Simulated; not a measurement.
# CH7BN2O: rigid torsion scan, by script

Wanted for CH7BN2O: a rigid torsion scan.

Program: the Python package of the program. Level of theory: B3LYP/def2-SVP. These are calculated values, not measurements.

**1. The system**

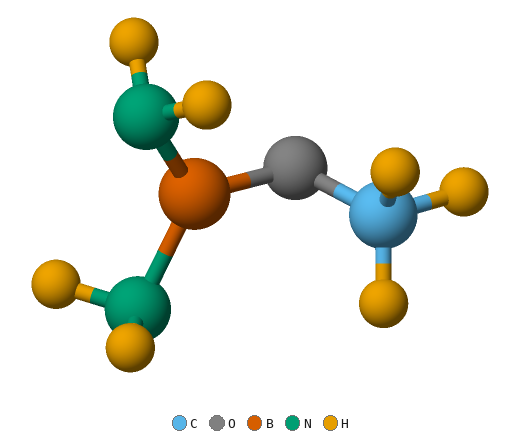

The structure that the script starts from, seen from a chosen angle (carbon blue, oxygen grey, boron orange, nitrogen teal, hydrogen amber).

The script holds or builds the structure itself.

**2. The code**

ch7bn2o_torsion.py reads:

```python
"""Energy of CH7BN2O as one group turns about a bond."""

import dft as az
from ase import Atoms

BASIS = "def2-SVP"
XC = "b3lyp"
FMAX = 0.02

atoms = Atoms(["C", "O", "B", "N", "N", "H", "H", "H", "H", "H", "H", "H"], positions=[
    (0.5223, 1.5788, -0.4456),
    (-0.0774, 0.5001, -1.1111),
    (-0.1801, -0.6113, -0.1645),
    (1.1002, -1.5607, -0.017),
    (-1.4172, -0.8556, 0.6352),
    (-0.1751, 1.9859, 0.3785),
    (1.5369, 1.4274, -0.0935),
    (0.575, 2.4741, -1.1938),
    (1.3136, -1.5498, 1.0341),
    (0.6702, -2.5275, -0.2051),
    (-2.212, -0.9403, -0.0115),
    (-1.5794, 0.0237, 1.2281),
])

# start the scan from a relaxed geometry
first = (
    az.Crystal.molecule_from_ase(atoms).calculation()
    .basis(gaussian=BASIS)
    .functional(XC)
    .relax(force_tolerance=FMAX, max_steps=80)
)
atoms.positions = first.run().report["positions_ang"]

start = atoms.get_dihedral(1, 2, 3, 8)
energies = {}
for turn in range(0, 360, 30):
    turned = atoms.copy()
    turned.set_dihedral(1, 2, 3, 8, start + turn, indices=[3, 8, 9])
    job = az.Crystal.molecule_from_ase(turned).calculation().basis(gaussian=BASIS).functional(XC)
    energies[round((start + turn) % 360)] = job.run().report["free_energy_ev"]
floor = min(energies.values())
print("dihedral O1-B2-N3-H8 (deg)   E - E(min) (kcal/mol)")
for angle, e in sorted(energies.items()):
    print(f"{angle:8d} {23.060548 * (e - floor):14.3f}  " + "#" * int(30 * (e - floor) / max(max(energies.values()) - floor, 1e-9)))
```

**3. Running it**

Command:

```console
$ python ch7bn2o_torsion.py
```

Output:

```text
dihedral O1-B2-N3-H8 (deg)   E - E(min) (kcal/mol)
      30          2.766  ######
      60          8.788  #####################
      90         12.093  ##############################
     120          8.757  #####################
     150          2.735  ######
     180          0.000
     210          2.754  ######
     240          8.784  #####################
     270         12.092  #############################
     300          8.748  #####################
     330          2.726  ######
     360          0.005
```

Wall time 3.1 min (1 thread of Arm Neoverse V1, shared host); peak memory 0.3 GiB.

**4. Path of the relaxation of run 0**

Relaxation path:

```csv
step,energy from step 1 (eV),largest force component (eV/Å)
1,0.0000,2.9843
2,-0.5919,1.2947
3,-0.8308,0.8940
4,-1.0308,0.8432
5,-1.2300,0.9070
6,-1.4306,1.0026
7,-1.6501,0.9496
8,-1.8847,0.7701
9,-2.0874,0.7820
10,-2.2343,0.5252
11,-2.3460,0.3653
12,-2.4104,0.2136
13,-2.4552,0.1329
14,-2.4744,0.2738
15,-2.4468,0.8658
16,-2.4852,0.0658
17,-2.4882,0.1807
18,-2.4872,0.3005
19,-2.4916,0.0433
20,-2.4929,0.0098
21,-2.4931,0.0975
22,-2.4833,0.5917
23,-2.4933,0.0022
```

Step 1 is the start. Steps 15, 18, 22 were tried and not accepted.

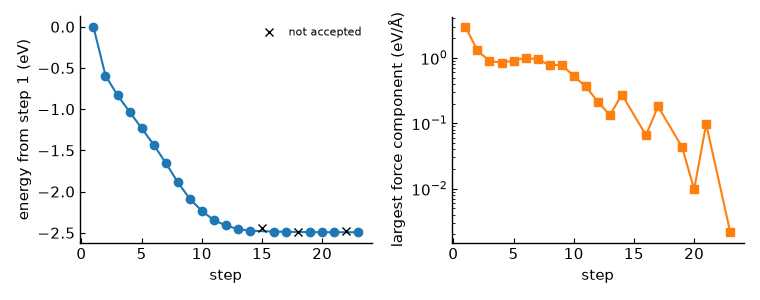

Energy and largest force along the relaxation.

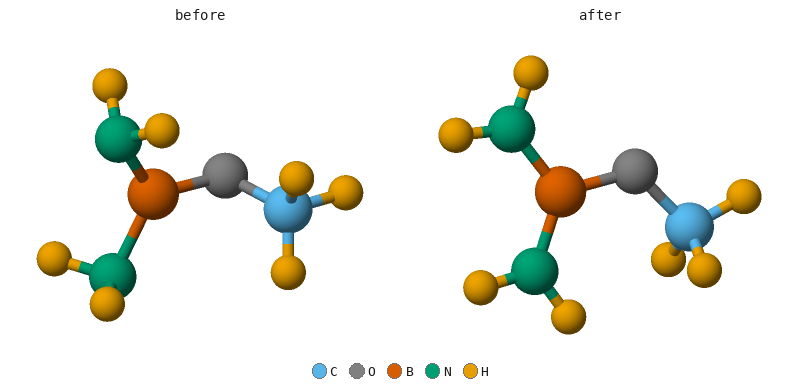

Before and after, at one scale.

Before: Bond lengths: C1–O2 1.402 Å, O2–B3 1.463 Å, B3–N4 1.601 Å, B3–N5 1.493 Å, C1–H6 1.154 Å, C1–H7 1.085 Å, C1–H8 1.168 Å, N4–H9 1.073 Å, N4–H10 1.075 Å, N5–H11 1.028 Å, N5–H12 1.073 Å. Angles (14 of 16 angles, heavy atoms first): C1–O2–B3 107.9°, O2–B3–N4 117.0°, O2–B3–N5 121.9°, N4–B3–N5 121.1°, O2–C1–H6 110.6°, O2–C1–H7 116.5°, O2–C1–H8 107.8°, B3–N4–H9 104.1°, B3–N4–H10 101.4°, B3–N5–H11 108.5°, B3–N5–H12 106.7°, H6–C1–H7 112.5°, H6–C1–H8 102.4°, H7–C1–H8 105.8°.

After: Bond lengths: C1–O2 1.399 Å, O2–B3 1.386 Å, B3–N4 1.426 Å, B3–N5 1.422 Å, C1–H6 1.108 Å, C1–H7 1.108 Å, C1–H8 1.102 Å, N4–H9 1.011 Å, N4–H10 1.010 Å, N5–H11 1.011 Å, N5–H12 1.010 Å. Angles (14 of 16 angles, heavy atoms first): C1–O2–B3 122.4°, O2–B3–N4 121.6°, O2–B3–N5 116.1°, N4–B3–N5 122.2°, O2–C1–H6 112.4°, O2–C1–H7 112.4°, O2–C1–H8 108.8°, B3–N4–H9 123.1°, B3–N4–H10 123.6°, B3–N5–H11 120.9°, B3–N5–H12 124.7°, H6–C1–H7 107.8°, H6–C1–H8 107.6°, H7–C1–H8 107.6°.

Run 0 is this relaxation; the runs after it count from 1.

**5. What each run gave**

From the records of these 12 runs:

```csv
run,turn (°),energy from run 1 (eV),SCF cycles,CPU time (s)
1,0,0.0000,15,3.2
2,30,0.1194,15,3.2
3,60,0.3809,15,3.2
4,90,0.5244,15,3.2
5,120,0.3793,15,3.4
6,150,0.1182,15,3.4
7,180,0.0002,15,3.2
8,210,0.1199,15,3.4
9,240,0.3811,15,3.4
10,270,0.5244,15,3.2
11,300,0.3798,15,3.2
12,330,0.1186,15,3.3
```

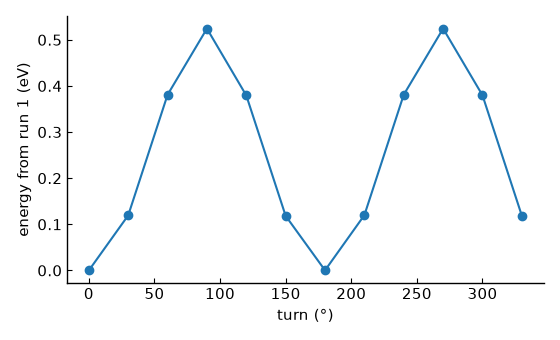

Energy against turn; lines join the points.

**6. Results**

| quantity | value |
| --- | --- |
| runs compared | 12 |
| range of energy | 0.524 eV |
| lowest point, turn (°) | 0 |

What this shows: The lowest point lies at a turn of 0°, the highest 0.524 eV (50.6 kJ/mol) above it at 270°. The grid can miss the true lowest and highest points, and the rest of the molecule is held rigid. Run 0: The relaxation took 19 moves; the largest shift is 2.222 Å, of atom 10 (H). So large a move can change the bonding: the results belong to the relaxed structure. The scan is rigid and the energies are electronic, in a modest basis. With rigid groups the curve can differ much from the relaxed path, the start wasn't checked as a minimum of this torsion, and equivalent turns needn't return to the same energy. b3lyp holds the VWN-RPA fit, as in Gaussian; the form of ORCA and Turbomole is b3lyp5.
